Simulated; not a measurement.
# GeH3Cl3O2: nudged elastic band

System: GeH3Cl3O2.
Method: RKS PBE0/def2-SVP.

It belongs to a series of runs on one base structure; here: band between the two ends. Figures and captions count atoms from 1; the log counts them from 0 in places.

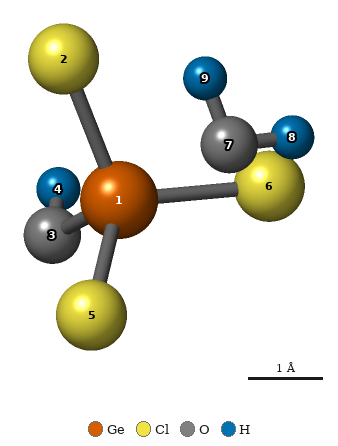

Fig. 1: The input geometry (ball-and-stick view, seen at a tilt; atoms are numbered from 1 in the order of the input). Sticks mark near contacts. Bond lengths as drawn: Cl–Ge 2.11 to 2.15 Å, Ge–O 1.75 Å and H–O 0.96 to 0.97 Å.

## Input file
```yaml
crystal:
  periodic: [false, false, false]
  atoms:
    - { symbol: Ge, position_ang: [0.193636, 0.012168, -0.105639] }
    - { symbol: Cl, position_ang: [0.376361, -0.119553, 2.033131] }
    - { symbol: O, position_ang: [1.825808, -0.017681, -0.748605] }
    - { symbol: H, position_ang: [2.309166, -0.816003, -0.502968] }
    - { symbol: Cl, position_ang: [-0.568748, 1.843656, -0.832094] }
    - { symbol: Cl, position_ang: [-0.789842, -1.74595, -0.861621] }
    - { symbol: O, position_ang: [-2.525053, 0.101555, 0.9365] }
    - { symbol: H, position_ang: [-2.822412, -0.742635, 0.57731] }
    - { symbol: H, position_ang: [-2.315016, -0.097356, 1.856588] }
basis:
  gaussian: { orbitals: def2-SVP }
hamiltonian:
  xc: pbe0
neb:
  order_check: false
  images: 5
  f_tol: 0.05
  max_iterations: 60
  final_atoms:
    - { symbol: Ge, position_ang: [-0.50491244, -0.23746011, -0.73408885] }
    - { symbol: Cl, position_ang: [0.36844832, 0.17400097, 2.90270736] }
    - { symbol: O, position_ang: [1.11449846, -0.54130214, -0.19399252] }
    - { symbol: H, position_ang: [1.23492921, -0.28498792, 0.737908] }
    - { symbol: Cl, position_ang: [-0.82988153, 1.7598897, -1.41723996] }
    - { symbol: Cl, position_ang: [-0.97473314, -1.58142594, -2.30812863] }
    - { symbol: O, position_ang: [-1.5763005, -0.50671202, 0.66175238] }
    - { symbol: H, position_ang: [-2.48063359, -0.19391867, 0.53089275] }
    - { symbol: H, position_ang: [-0.66751478, -0.16988288, 2.17279148] }
  initial_path:
    images:
      - { positions_ang: [[0.193636, 0.012168, -0.105639], [0.376361, -0.119553, 2.033131], [1.825808, -0.017681, -0.748605], [2.309166, -0.816003, -0.502968], [-0.568748, 1.843656, -0.832094], [-0.789842, -1.74595, -0.861621], [-2.525053, 0.101555, 0.9365], [-2.822412, -0.742635, 0.57731], [-2.315016, -0.097356, 1.856588]] }
      - { positions_ang: [[0.13025224, 0.00888323, -0.0677233], [0.24006538, -0.08553033, 2.21468051], [1.77743167, -0.00914864, -0.68501014], [2.20590782, -0.85835372, -0.56111066], [-0.72349906, 1.83536727, -0.79866797], [-0.8699965, -1.76533398, -0.82764454], [-2.33999115, 0.06638194, 0.83539642], [-2.71708762, -0.7049534, 0.40133218], [-2.01918279, -0.06911137, 1.8413495]] }
      - { positions_ang: [[0.06686849, 0.00559846, -0.02980759], [0.10376977, -0.05150766, 2.39623003], [1.72905535, -0.00061628, -0.62141527], [2.10264964, -0.90070445, -0.61925333], [-0.87825011, 1.82707855, -0.76524194], [-0.950151, -1.78471796, -0.79366808], [-2.1549293, 0.03120888, 0.73429283], [-2.61176324, -0.6672718, 0.22535437], [-1.72334959, -0.04086675, 1.82611099]] }
      - { positions_ang: [[0.00348473, 0.0023137, 0.00810811], [-0.03252585, -0.01748499, 2.57777954], [1.68067902, 0.00791608, -0.55782041], [1.99939146, -0.94305517, -0.67739599], [-1.03300117, 1.81878982, -0.73181591], [-1.0303055, -1.80410193, -0.75969162], [-1.96986745, -0.00396418, 0.63318925], [-2.50643886, -0.6295902, 0.04937655], [-1.42751638, -0.01262212, 1.81087249]] }
      - { positions_ang: [[-0.165981, -0.07761091, -0.23929088], [0.1011322, 0.04634366, 2.68608881], [1.49195217, -0.17515666, -0.43654444], [1.74457071, -0.72369942, -0.20562799], [-0.96529462, 1.79915645, -0.9602906], [-1.01178138, -1.7298766, -1.27583729], [-1.83867847, -0.1715468, 0.64271029], [-2.4978371, -0.48436635, 0.20988195], [-1.17418251, -0.06504237, 1.93151215]] }
      - { positions_ang: [[-0.33544672, -0.15753551, -0.48668986], [0.23479026, 0.11017232, 2.79439809], [1.30322531, -0.3582294, -0.31526848], [1.48974996, -0.50434367, 0.26614], [-0.89758807, 1.77952308, -1.18876528], [-0.99325726, -1.65565127, -1.79198296], [-1.70748948, -0.33912941, 0.65223133], [-2.48923535, -0.33914251, 0.37038735], [-0.92084865, -0.11746262, 2.05215182]] }
      - { positions_ang: [[-0.50491244, -0.23746011, -0.73408885], [0.36844832, 0.17400097, 2.90270736], [1.11449846, -0.54130214, -0.19399252], [1.23492921, -0.28498792, 0.737908], [-0.82988153, 1.7598897, -1.41723996], [-0.97473314, -1.58142594, -2.30812863], [-1.5763005, -0.50671202, 0.66175238], [-2.48063359, -0.19391867, 0.53089275], [-0.66751478, -0.16988288, 2.17279148]] }
```

Launched with:
```bash
dft run input.yaml --threads 4 --pin off --max-ram 5120MiB --backend cpu --events-out ev --progress --plain --runs-dir out
```

## The program's output
```
Engine: dft, aarch64-unknown-linux-gnu
Functional definition: PBE0
  parameter a = 0.25
  parameter kappa = 0.804
  parameter beta = 0.06672455060314922
  exchange = (1 - a)*pbe_x(kappa = kappa, mu = beta*pi^2/3) + a*exact_x
  correlation = pbe_c(beta = beta)
1289 factors; integrals over basis functions are off by at most 5.3e-4 eV
mean field evaluation 1: about -98179.8457 eV, gradient 6.6e1 eV
mean field evaluation 2: about -98162.8826 eV, gradient 1.2e2 eV
mean field evaluation 4: about -98187.4213 eV, gradient 6.0e0 eV
mean field evaluation 8: about -98187.5075 eV, gradient 5.8e-2 eV
mean field evaluation 16: about -98187.5075 eV, gradient 7.8e-6 eV
mean field -98187.50753690 eV, -3608.3243480979 hartree, gradient 7.8e-6 eV, S^2 0.000000; 0 other end points of the search recorded, 0 dependent functions left out
the calculation of the forces begins
reference -98187.50756081 eV, -3608.3243489769 hartree; 51, 51 occupied and 78, 78 virtual orbitals, 1289 factors
1291 factors; integrals over basis functions are off by at most 9.3e-4 eV
mean field evaluation 32: about -98187.4467 eV, gradient 6.8e-6 eV
mean field -98187.44669915 eV, -3608.3221123520 hartree, gradient 6.8e-6 eV, S^2 0.000000; 0 other end points of the search recorded, 0 dependent functions left out
[... from here on the field's lines of each further geometry are left out, up to the last ...]
NEB iter   1: max|band force component| = 6.292e1 eV/Å  barrier→ = 9.0515 eV  barrier← = 8.9906 eV  Δτ_max = 0.1954 Å  (197 SCF iters)
NEB iter   2: max|band force component| = 3.784e0 eV/Å  barrier→ = 2.0396 eV  barrier← = 1.9788 eV  Δτ_max = 0.2000 Å  (173 SCF iters)
NEB iter   3: max|band force component| = 2.796e0 eV/Å  barrier→ = 1.3859 eV  barrier← = 1.3251 eV  Δτ_max = 0.1967 Å  (158 SCF iters)
NEB iter   4: max|band force component| = 9.879e-1 eV/Å  barrier→ = 1.2223 eV  barrier← = 1.1614 eV  Δτ_max = 0.2000 Å  (151 SCF iters)
NEB iter   5: max|band force component| = 1.055e0 eV/Å  barrier→ = 1.1911 eV  barrier← = 1.1303 eV  Δτ_max = 0.1007 Å  (153 SCF iters)
NEB iter   6: max|band force component| = 9.181e-1 eV/Å  barrier→ = 1.0418 eV  barrier← = 0.9810 eV  Δτ_max = 0.1002 Å  (149 SCF iters)
NEB iter   7: max|band force component| = 6.931e-1 eV/Å  barrier→ = 0.8949 eV  barrier← = 0.8341 eV  Δτ_max = 0.1006 Å  (149 SCF iters)
NEB iter   8: max|band force component| = 7.996e-1 eV/Å  barrier→ = 0.8163 eV  barrier← = 0.7554 eV  Δτ_max = 0.0500 Å  (148 SCF iters)
NEB iter   9: max|band force component| = 4.271e-1 eV/Å  barrier→ = 0.7904 eV  barrier← = 0.7295 eV  CI = image 3  Δτ_max = 0.1012 Å  (150 SCF iters)
NEB iter  10: max|band force component| = 3.909e-1 eV/Å  barrier→ = 0.9315 eV  barrier← = 0.8707 eV  CI = image 3  Δτ_max = 0.2000 Å  (149 SCF iters)
NEB iter  11: max|band force component| = 8.230e-1 eV/Å  barrier→ = 1.0513 eV  barrier← = 0.9904 eV  CI = image 3  Δτ_max = 0.0996 Å  (154 SCF iters)
NEB iter  12: max|band force component| = 3.288e-1 eV/Å  barrier→ = 1.0228 eV  barrier← = 0.9620 eV  CI = image 3  Δτ_max = 0.1960 Å  (147 SCF iters)
NEB iter  13: max|band force component| = 3.305e-1 eV/Å  barrier→ = 0.9733 eV  barrier← = 0.9124 eV  CI = image 3  Δτ_max = 0.1984 Å  (146 SCF iters)
NEB iter  14: max|band force component| = 2.897e-1 eV/Å  barrier→ = 0.9270 eV  barrier← = 0.8662 eV  CI = image 3  Δτ_max = 0.1978 Å  (148 SCF iters)
NEB iter  15: max|band force component| = 3.811e-1 eV/Å  barrier→ = 0.8873 eV  barrier← = 0.8264 eV  CI = image 3  Δτ_max = 0.1001 Å  (151 SCF iters)
NEB iter  16: max|band force component| = 3.512e-1 eV/Å  barrier→ = 0.8819 eV  barrier← = 0.8211 eV  CI = image 3  Δτ_max = 0.0998 Å  (148 SCF iters)
NEB iter  17: max|band force component| = 1.988e-1 eV/Å  barrier→ = 0.8749 eV  barrier← = 0.8141 eV  CI = image 3  Δτ_max = 0.0997 Å  (150 SCF iters)
NEB iter  18: max|band force component| = 1.160e-1 eV/Å  barrier→ = 0.8623 eV  barrier← = 0.8015 eV  CI = image 3  Δτ_max = 0.1000 Å  (150 SCF iters)
NEB iter  19: max|band force component| = 1.456e-1 eV/Å  barrier→ = 0.8441 eV  barrier← = 0.7832 eV  CI = image 3  Δτ_max = 0.0500 Å  (149 SCF iters)
NEB iter  20: max|band force component| = 1.443e-1 eV/Å  barrier→ = 0.8316 eV  barrier← = 0.7707 eV  CI = image 3  Δτ_max = 0.0250 Å  (147 SCF iters)
NEB iter  21: max|band force component| = 1.319e-1 eV/Å  barrier→ = 0.8249 eV  barrier← = 0.7641 eV  CI = image 3  Δτ_max = 0.0250 Å  (153 SCF iters)
NEB iter  22: max|band force component| = 1.446e-1 eV/Å  barrier→ = 0.8179 eV  barrier← = 0.7571 eV  CI = image 3  Δτ_max = 0.0500 Å  (149 SCF iters)
NEB iter  23: max|band force component| = 1.623e-1 eV/Å  barrier→ = 0.8030 eV  barrier← = 0.7422 eV  CI = image 3  Δτ_max = 0.0999 Å  (146 SCF iters)
NEB iter  24: max|band force component| = 1.852e-1 eV/Å  barrier→ = 0.7714 eV  barrier← = 0.7105 eV  CI = image 3  Δτ_max = 0.1996 Å  (150 SCF iters)
NEB iter  25: max|band force component| = 2.160e-1 eV/Å  barrier→ = 0.7092 eV  barrier← = 0.6484 eV  CI = image 3  Δτ_max = 0.1988 Å  (146 SCF iters)
NEB iter  26: max|band force component| = 2.192e-1 eV/Å  barrier→ = 0.6569 eV  barrier← = 0.5961 eV  CI = image 3  Δτ_max = 0.1958 Å  (152 SCF iters)
NEB iter  27: max|band force component| = 1.868e-1 eV/Å  barrier→ = 0.6203 eV  barrier← = 0.5595 eV  CI = image 3  Δτ_max = 0.1099 Å  (151 SCF iters)
NEB iter  28: max|band force component| = 2.931e-1 eV/Å  barrier→ = 0.6176 eV  barrier← = 0.5567 eV  CI = image 3  Δτ_max = 0.0554 Å  (148 SCF iters)
NEB iter  29: max|band force component| = 1.115e-1 eV/Å  barrier→ = 0.6173 eV  barrier← = 0.5564 eV  CI = image 3  Δτ_max = 0.0334 Å  (151 SCF iters)
NEB iter  30: max|band force component| = 6.033e-2 eV/Å  barrier→ = 0.6160 eV  barrier← = 0.5552 eV  CI = image 3  Δτ_max = 0.0289 Å  (154 SCF iters)
the calculation of the forces begins
reference -98187.42399756 eV, -3608.3212780841 hartree; 51, 51 occupied and 78, 78 virtual orbitals, 1291 factors
1290 factors; integrals over basis functions are off by at most 1.1e-3 eV
mean field evaluation 1248: about -98186.8679 eV, gradient 1.5e0 eV
mean field -98186.89219420 eV, -3608.3017346710 hartree, gradient 9.0e-6 eV, S^2 0.000000; 1 other end points of the search recorded, 0 dependent functions left out
the calculation of the forces begins
reference -98186.89221735 eV, -3608.3017355216 hartree; 51, 51 occupied and 78, 78 virtual orbitals, 1290 factors
NEB iter  31: max|band force component| = 2.451e-2 eV/Å  barrier→ = 0.6153 eV  barrier← = 0.5545 eV  CI = image 3  Δτ_max = 0.0000 Å  (279 SCF iters)
```

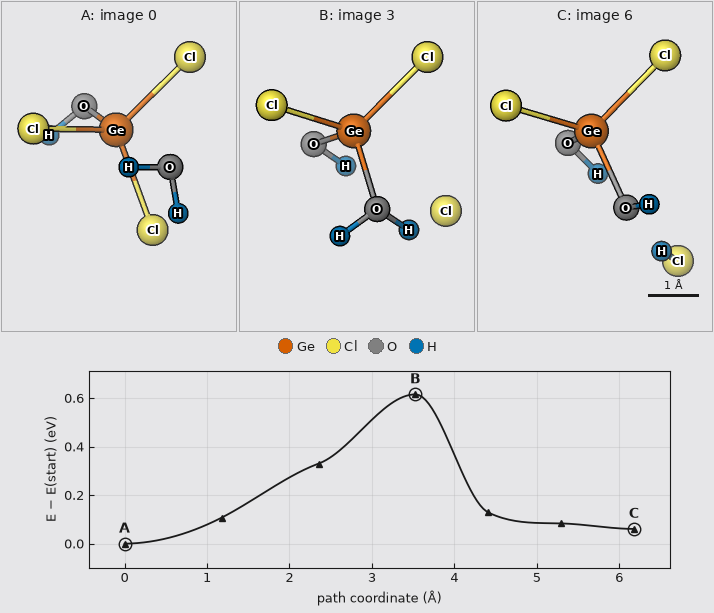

Fig. 2: Images of the last band (counted from 0; ball-and-stick, seen at a tilt) above the energy along the path; the line is a cubic interpolation that uses the forces. The highest image is number 3, 0.615 eV above the start and 0.555 eV above the end (the climbing image); the end lies 0.061 eV above the start. The path is 6.18 Å long. The band converged in 31 iterations.

```
Total energy: -98186.89221735 eV, -3608.3017355216 hartree
Atom 0 at    -0.391373    -0.014162    -0.449602 Å, force    -0.002765    -0.020960     0.008173 eV/Å
Atom 1 at     0.280513     0.741510     2.115674 Å, force     0.024361     0.020875     0.005578 eV/Å
Atom 2 at     1.115880    -0.861765    -0.257464 Å, force     0.002562     0.005889    -0.004130 eV/Å
Atom 3 at     1.511078    -0.537974     0.572317 Å, force    -0.006077     0.002899     0.007493 eV/Å
Atom 4 at    -0.533126     2.017109    -1.023748 Å, force    -0.003087    -0.012618     0.007911 eV/Å
Atom 5 at    -1.331973    -1.149226    -2.010383 Å, force    -0.001721     0.008270    -0.007894 eV/Å
Atom 6 at    -1.748345    -0.394850     0.847154 Å, force    -0.008288     0.005586    -0.014958 eV/Å
Atom 7 at    -2.067636    -1.311622     0.854837 Å, force    -0.000488     0.003541    -0.000141 eV/Å
Atom 8 at    -1.151118    -0.070819     1.703817 Å, force    -0.004498    -0.013482    -0.002033 eV/Å
Dipole moment:    -0.440992    -0.425016     0.072065 e Å
this run last wrote the band of iteration 31 to [file]
```

## The last band as extended XYZ (Å, eV, eV/Å)
```
9
Properties=species:S:1:pos:R:3:forces:R:3 image=0 energy=-98187.50754
Ge    0.1936    0.0122   -0.1056   -0.0126   0.0075  -0.0046
Cl    0.3764   -0.1196    2.0331    0.0018  -0.0018   0.0003
O     1.8258   -0.0177   -0.7486    0.0148  -0.0011  -0.0046
H     2.3092   -0.8160   -0.5030    0.0030  -0.0011   0.0010
Cl   -0.5687    1.8437   -0.8321    0.0014  -0.0017   0.0031
Cl   -0.7898   -1.7459   -0.8616    0.0018  -0.0025   0.0003
O    -2.5251    0.1016    0.9365   -0.0041   0.0030   0.0031
H    -2.8224   -0.7426    0.5773   -0.0037  -0.0038   0.0014
H    -2.3150   -0.0974    1.8566   -0.0023   0.0015   0.0001
9
Properties=species:S:1:pos:R:3:forces:R:3 image=1 energy=-98187.40040
Ge   -0.0386   -0.0569   -0.1536    0.0215  -0.0124   0.0115
Cl    0.4178    0.0182    1.9938    0.0055  -0.1041   0.0125
O     1.5738   -0.5013   -0.7106    0.0521   0.0450  -0.0559
H     2.2165   -0.3647   -0.0037    0.0408   0.0421  -0.0388
Cl   -0.5036    1.8923   -0.8799   -0.0104  -0.0183   0.0192
Cl   -1.1241   -1.5833   -1.2396    0.0268  -0.0672   0.0686
O    -2.2227   -0.0143    0.8971   -0.0410   0.0420  -0.0057
H    -2.6190   -0.8499    0.6130   -0.0421   0.0446  -0.0108
H    -2.0161   -0.1219    1.8361   -0.0532   0.0284  -0.0006
9
Properties=species:S:1:pos:R:3:forces:R:3 image=2 energy=-98187.17758
Ge   -0.1830    0.0464   -0.1879    0.0173   0.0110   0.0277
Cl    0.4018    0.5867    1.9470    0.0199  -0.0119  -0.0204
O     1.3580   -0.7617   -0.4688    0.0379   0.0119  -0.0259
H     1.9494   -0.5412    0.2640    0.0566   0.0107  -0.0334
Cl   -0.4722    2.0069   -0.9869    0.0027  -0.0130   0.0010
Cl   -1.2609   -1.2259   -1.6210    0.0045  -0.0171   0.0475
O    -1.9899   -0.2820    0.9064   -0.0199   0.0223   0.0022
H    -2.3929   -1.1280    0.6562   -0.0402   0.0167  -0.0207
H    -1.7265   -0.2828    1.8436   -0.0788  -0.0306   0.0221
9
Properties=species:S:1:pos:R:3:forces:R:3 image=3 energy=-98186.89219
Ge   -0.3914   -0.0142   -0.4496   -0.0028  -0.0210   0.0082
Cl    0.2805    0.7415    2.1157    0.0244   0.0209   0.0056
O     1.1159   -0.8618   -0.2575    0.0026   0.0059  -0.0041
H     1.5111   -0.5380    0.5723   -0.0061   0.0029   0.0075
Cl   -0.5331    2.0171   -1.0237   -0.0031  -0.0126   0.0079
Cl   -1.3320   -1.1492   -2.0104   -0.0017   0.0083  -0.0079
O    -1.7483   -0.3948    0.8472   -0.0083   0.0056  -0.0150
H    -2.0676   -1.3116    0.8548   -0.0005   0.0035  -0.0001
H    -1.1511   -0.0708    1.7038   -0.0045  -0.0135  -0.0020
9
Properties=species:S:1:pos:R:3:forces:R:3 image=4 energy=-98187.37874
Ge   -0.5363   -0.1459   -0.6413   -0.0513  -0.0337  -0.0585
Cl    0.2919    0.6309    2.5833    0.0237  -0.0151   0.1232
O     1.0233   -0.8122   -0.2400   -0.0231   0.0146   0.0012
H     1.3266   -0.4762    0.6205   -0.0452   0.0271   0.0029
Cl   -0.5093    1.9394   -1.0292   -0.0086  -0.0249  -0.0101
Cl   -1.2650   -1.2372   -2.3102    0.0119  -0.0356  -0.0693
O    -1.7153   -0.3752    0.6835    0.0091   0.0055  -0.0357
H    -2.1320   -1.2475    0.6711   -0.0065   0.0106  -0.0350
H    -0.8000    0.1420    2.0149    0.0899   0.0516   0.0813
9
Properties=species:S:1:pos:R:3:forces:R:3 image=5 energy=-98187.42397
Ge   -0.5272   -0.1250   -0.7174    0.0098  -0.0089  -0.0075
Cl    0.3839    0.2456    2.8599   -0.0098  -0.0034  -0.0010
O     1.0773   -0.5783   -0.2234   -0.0158   0.0116   0.0084
H     1.2374   -0.3400    0.7075    0.0064  -0.0061  -0.0042
Cl   -0.6267    1.8856   -1.3998   -0.0044   0.0037  -0.0076
Cl   -1.1826   -1.4576   -2.2410   -0.0006  -0.0022   0.0013
O    -1.6401   -0.2696    0.6644    0.0020   0.0034   0.0192
H    -2.3363   -0.9264    0.5348   -0.0009   0.0035  -0.0152
H    -0.7016   -0.0163    2.1676    0.0133  -0.0017   0.0065
9
Properties=species:S:1:pos:R:3:forces:R:3 image=6 energy=-98187.44670
Ge   -0.5049   -0.2375   -0.7341   -0.0092  -0.0018   0.0062
Cl    0.3684    0.1740    2.9027   -0.0012  -0.0046  -0.0075
O     1.1145   -0.5413   -0.1940   -0.0094   0.0062   0.0093
H     1.2349   -0.2850    0.7379    0.0194  -0.0019   0.0085
Cl   -0.8299    1.7599   -1.4172   -0.0025  -0.0018  -0.0004
Cl   -0.9747   -1.5814   -2.3081   -0.0021  -0.0041  -0.0033
O    -1.5763   -0.5067    0.6618    0.0061   0.0060  -0.0261
H    -2.4806   -0.1939    0.5309   -0.0042   0.0005   0.0079
H    -0.6675   -0.1699    2.1728    0.0031   0.0016   0.0054
```

## Summary

```json
{"quantity": "outcome", "value": "converged"}
{"quantity": "highest image above the start", "value": "0.615 eV"}
{"quantity": "highest image above the end", "value": "0.554 eV"}
{"quantity": "hardware", "value": "4 threads of Arm Neoverse V1, 24 GiB of memory available, shared host"}
{"quantity": "wall time", "value": "7.2 min (CPU time 27 min)"}
{"quantity": "peak memory", "value": "0.39 GiB"}
```

## Remarks

Whether the highest image is a saddle point, and of what order, was not checked.
